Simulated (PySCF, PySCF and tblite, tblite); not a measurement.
# C₅H₉NSi: a path driven as ring inversion, and NMR exchange

How fast is ring inversion in C₅H₉NSi (`N#C[C@@H]1CC[SiH2]C1`), and when do the exchanging lines merge?

Computed with tblite 0.8.0 (tight binding) and PySCF 2.14.0 (DFT, with response routines of our own); each step states its level. Atoms count from 0 throughout.

## (1) The starting structure

16 atoms, charge 0, multiplicity 1; geometry from: force field or distance geometry start.

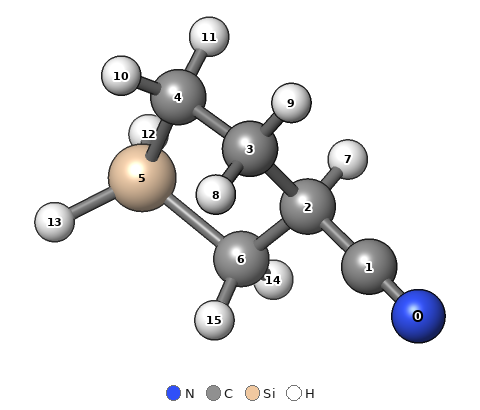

The starting geometry (nitrogen blue, carbon grey, silicon light orange, hydrogen white), atoms numbered.

## (2) GFN2-xTB relaxation, start minimum

Job settings and geometry (Å):

```
{"job": {"xc": "GFN2-xTB", "basis": "xTB", "kind": "relax"}, "charge": 0, "multiplicity": 1}
N      3.522600    -0.405000     0.366700
C      2.402600    -0.286600     0.027200
C      1.013900    -0.153800    -0.378700
C      0.386600     1.168200     0.145200
C     -1.121300     1.141000    -0.159700
Si    -1.664800    -0.675700     0.083000
C      0.141400    -1.318600     0.141300
H      0.967400    -0.130200    -1.475900
H      0.541200     1.231900     1.241500
H      0.860200     2.040200    -0.287600
H     -1.680700     1.826100     0.475600
H     -1.292100     1.415900    -1.211500
H     -2.392100    -1.182800    -1.092600
H     -2.341800    -0.881700     1.381500
H      0.262000    -2.212900    -0.463600
H      0.387200    -1.567000     1.196000
```

The run is started by

```sh
$ OMP_NUM_THREADS=1 python ens_run.py task.json out
```

This one command runs the whole study; its stages follow in the order run.

Output:

```text
step      E/eV     max force
  0    -541.50003    3.800
  1    -541.21058   12.237
  2    -541.58193    1.055
  3    -541.59418    0.483
  4    -541.61317    0.683
  5    -541.61785    0.430
  6    -541.62253    0.152
  7    -541.62516    0.274
  8    -541.62789    0.293
  9    -541.62896    0.145
 10    -541.62954    0.078
 11    -541.63005    0.146
 12    -541.63059    0.141
 13    -541.63092    0.071
 14    -541.63111    0.038
 15    -541.63128    0.080
 16    -541.63145    0.096
 17    -541.63158    0.062
 18    -541.63166    0.024
 19    -541.63173    0.039
 20    -541.63180    0.053
 21    -541.63186    0.044
 22    -541.63190    0.014
 23    -541.63192    0.016
 24    -541.63194    0.026
 25    -541.63197    0.028
 26    -541.63198    0.014
 27    -541.63199    0.006
 28    -541.63200    0.009
 29    -541.63200    0.010
 30    -541.63201    0.008
 31    -541.63201    0.006
 32    -541.63202    0.006
 33    -541.63202    0.006
 34    -541.63202    0.005
 35    -541.63203    0.006
 36    -541.63203    0.010
 37    -541.63203    0.008
 38    -541.63204    0.004
 39    -541.63204    0.003
 40    -541.63204    0.007
 41    -541.63204    0.011
 42    -541.63205    0.009
 43    -541.63205    0.004
 44    -541.63205    0.004
 45    -541.63205    0.007
 46    -541.63206    0.010
 47    -541.63206    0.007
 48    -541.63206    0.004
 49    -541.63206    0.004
 50    -541.63206    0.006
 51    -541.63206    0.007
 52    -541.63206    0.003
 53    -541.63207    0.002
```

Gain 0.132 eV; displacement 0.04 Å root mean square.

## (3) Relaxed scan, ring torsion 4 driven

Job settings and geometry (Å):

```
{"job": {"xc": "GFN2-xTB", "basis": "xTB", "coordinate": [["t", [5, 6, 2, 3], 1.0]], "kind": "drive"}, "charge": 0, "multiplicity": 1}
N      3.444751    -0.411905     0.370131
C      2.362514    -0.286544     0.020723
C      0.987595    -0.143735    -0.381970
C      0.379088     1.159714     0.156660
C     -1.115371     1.141519    -0.169304
Si    -1.652705    -0.671544     0.091100
C      0.143627    -1.317461     0.143633
H      0.951279    -0.127330    -1.478007
H      0.522237     1.192430     1.239309
H      0.879162     2.029936    -0.274144
H     -1.649606     1.860741     0.448185
H     -1.266671     1.444922    -1.206348
H     -2.405287    -1.204007    -1.046572
H     -2.356702    -0.896036     1.353668
H      0.323692    -2.214884    -0.445626
H      0.444800    -1.546872     1.167152
```

Output:

```text
point  coordinate     E/eV
  0     23.200     -541.60195
  1      8.100     -541.54578
  2     -7.200     -541.49668
  3    -22.500     -541.46838
  4    -37.800     -541.61080
```

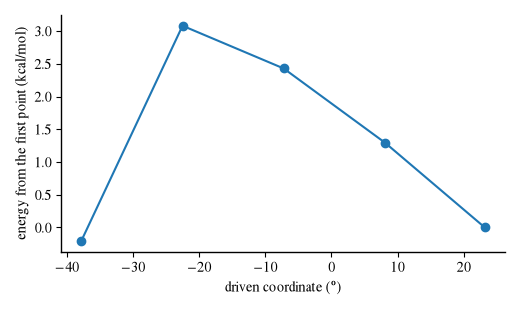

Energy along the scan.

## (4) Nudged elastic band, leg 1

Changed since step 3:

```diff
@@ -1,2 +1,2 @@
-{"job": {"xc": "GFN2-xTB", "basis": "xTB", "coordinate": [["t", [5, 6, 2, 3], 1.0]], "kind": "drive"}, "charge": 0, "multiplicity": 1}
+{"job": {"xc": "GFN2-xTB", "basis": "xTB", "kind": "neb"}, "charge": 0, "multiplicity": 1}
 N      3.444751    -0.411905     0.370131
```

Output:

```text
image   E - E0 / eV
  0       0.0000
  1       0.0425
  2       0.1158
  3       0.1605
  4       0.1695
  5       0.0927
  6       0.0072
```

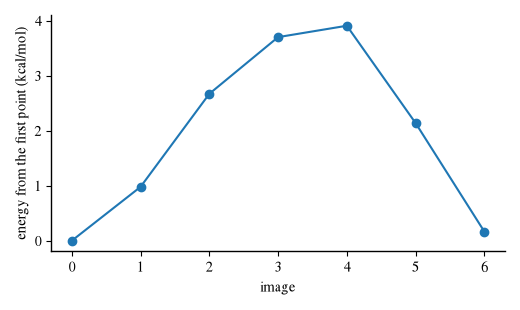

Energy along the band.

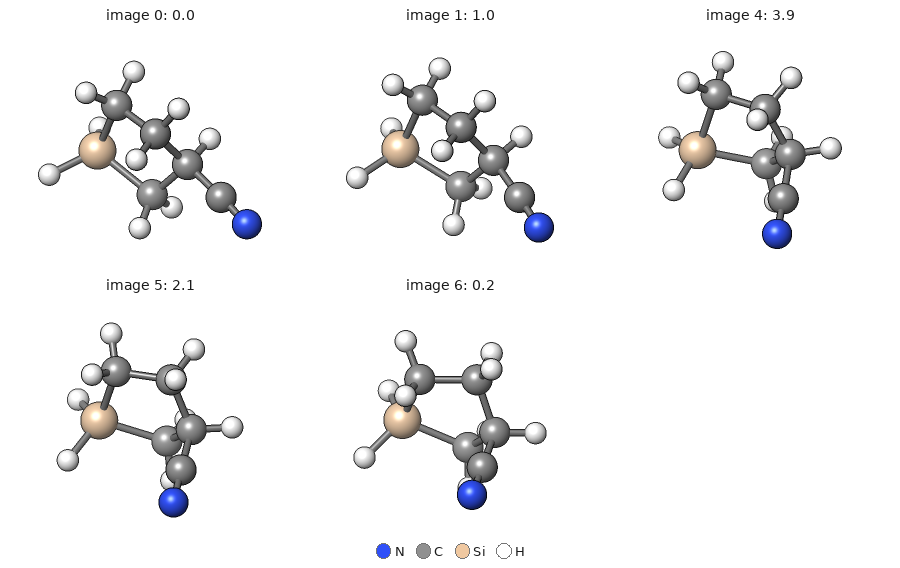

Images along the band, with energies in kcal/mol.

## (5) Saddle search, leg 1

Job settings and geometry (Å):

```
{"job": {"xc": "GFN2-xTB", "basis": "xTB", "kind": "saddle"}, "charge": 0, "multiplicity": 1}
N      2.288383    -0.523754     1.967358
C      1.780955    -0.347909     0.957322
C      1.123061    -0.132861    -0.308138
C      0.392726     1.236994    -0.275990
C     -1.126248     1.057583    -0.139749
Si    -1.387799    -0.722355     0.485435
C      0.124012    -1.279088    -0.528968
H      1.902187    -0.130925    -1.079808
H      0.772956     1.812368     0.570895
H      0.631706     1.800270    -1.179863
H     -1.547993     1.834934     0.492233
H     -1.596588     1.164027    -1.119065
H     -2.645466    -1.336524     0.068370
H     -1.155092    -0.860459     1.922658
H     -0.122475    -1.340776    -1.589955
H      0.565675    -2.231523    -0.242735
```

Output:

```text
step      E/eV     max force
  0    -541.46261   0.0247
  1    -541.46572   0.1080
  2    -541.46440   0.0350
  3    -541.46559   0.0295
  4    -541.46677   0.0657
  5    -541.46621   0.0156
  6    -541.46687   0.0132
  7    -541.46749   0.0419
  8    -541.46718   0.0112
  9    -541.46751   0.0152
 10    -541.46776   0.0180
 11    -541.46794   0.0123
 12    -541.46803   0.0271
 13    -541.46795   0.0306
 14    -541.46785   0.0213
 15    -541.46786   0.0046
 16    -541.46786   0.0000
lowest wavenumbers (cm-1): -61.1 104.5 180.9 228.2 356.9 443.7
```

Point group C1; 1 imaginary mode, 61i cm⁻¹, carried by N0, C3, C4, H8. Steps downhill from it reached both ends.

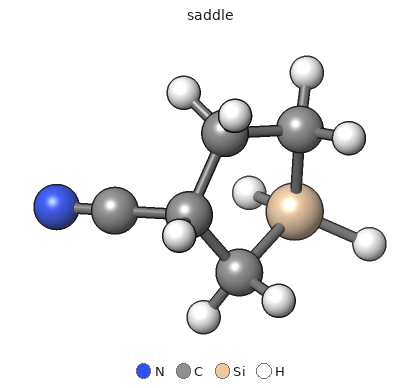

The saddle point.

## (6) Shieldings, start: BP86/pcSseg-1

Job settings and geometry (Å):

```
{"job": {"kind": "nmr", "xc": "BP86", "basis": "pcSseg-1", "pop": false}, "charge": 0, "multiplicity": 1}
N      3.444751    -0.411905     0.370131
C      2.362514    -0.286544     0.020723
C      0.987595    -0.143735    -0.381970
C      0.379088     1.159714     0.156660
C     -1.115371     1.141519    -0.169304
Si    -1.652705    -0.671544     0.091100
C      0.143627    -1.317461     0.143633
H      0.951279    -0.127330    -1.478007
H      0.522237     1.192430     1.239309
H      0.879162     2.029936    -0.274144
H     -1.649606     1.860741     0.448185
H     -1.266671     1.444922    -1.206348
H     -2.405287    -1.204007    -1.046572
H     -2.356702    -0.896036     1.353668
H      0.323692    -2.214884    -0.445626
H      0.444800    -1.546872     1.167152
```

Output:

```text
coarse grid: 13696 points
cycle   1  E = -540.0047686838  dE =  6.230e-01  |g| = 6.465e-01  |ddm| = 3.718e+00
cycle   2  E = -539.7078319685  dE =  2.969e-01  |g| = 1.280e+00  |ddm| = 1.846e+00
cycle   3  E = -540.0810842773  dE = -3.733e-01  |g| = 3.762e-01  |ddm| = 1.322e+00
cycle   4  E = -540.1107548052  dE = -2.967e-02  |g| = 9.498e-02  |ddm| = 3.119e-01
cycle   5  E = -540.1129643385  dE = -2.210e-03  |g| = 1.883e-02  |ddm| = 1.205e-01
cycle   6  E = -540.1130476337  dE = -8.330e-05  |g| = 5.212e-03  |ddm| = 2.703e-02
cycle   7  E = -540.1130560759  dE = -8.442e-06  |g| = 1.039e-03  |ddm| = 8.948e-03
final grid: 127312 points
cycle   8  E = -540.1686251724  dE = -5.197e-05  |g| = 4.796e-03  |ddm| = 3.519e-02
cycle   9  E = -540.1686132754  dE =  1.190e-05  |g| = 8.341e-03  |ddm| = 1.141e-02
cycle  10  E = -540.1686299870  dE = -1.671e-05  |g| = 1.832e-03  |ddm| = 7.511e-03
cycle  11  E = -540.1686305773  dE = -5.903e-07  |g| = 9.778e-04  |ddm| = 1.814e-03
cycle  12  E = -540.1686307625  dE = -1.852e-07  |g| = 1.224e-04  |ddm| = 9.261e-04
cycle  13  E = -540.1686307663  dE = -3.759e-09  |g| = 2.757e-05  |ddm| = 1.780e-04
cycle  14  E = -540.1686307665  dE = -1.916e-10  |g| = 8.118e-06  |ddm| = 4.572e-05
converged SCF energy = -540.1686307665

GIAO shielding tensors (ppm)
atom      isotropic    diamagn.    paramagn.     s11        s22        s33       span
  0 N      -25.426     341.941    -367.366   -183.430   -175.841    282.994    466.424
  1 C       58.514     258.247    -199.734    -61.799    -56.014    293.354    355.152
  2 C      150.029     250.672    -100.643    128.529    152.724    168.834     40.306
  3 C      142.628     248.644    -106.016    115.455    148.885    163.544     48.088
  4 C      170.695     251.017     -80.322    152.567    165.868    193.650     41.082
  5 Si     362.692     880.494    -517.802    305.109    368.883    414.082    108.973
  6 C      163.777     251.181     -87.404    141.766    157.137    192.429     50.663
  7 H       29.552      30.672      -1.119     25.904     27.727     35.025      9.121
  8 H       30.187      31.764      -1.577     25.808     29.309     35.445      9.637
  9 H       29.221      30.304      -1.083     24.004     28.213     35.445     11.442
 10 H       30.464      29.417       1.047     25.774     27.575     38.044     12.270
 11 H       30.783      30.289       0.493     25.901     28.121     38.327     12.426
 12 H       27.349      28.698      -1.349     23.980     24.714     33.353      9.373
 13 H       27.323      28.744      -1.421     24.065     24.690     33.215      9.150
 14 H       30.154      29.980       0.173     25.622     27.973     36.865     11.243
 15 H       30.579      31.141      -0.562     25.997     29.048     36.693     10.696
```

Run time: 34 s. Hardware: 1 thread of Intel Xeon Platinum 8375C at 2.90GHz, shared host; peak memory 0.62 GiB.

This run: HOMO -7.54 eV, LUMO -0.57 eV; dipole 4.04 D.

(Part 1 of 2 ends here.)
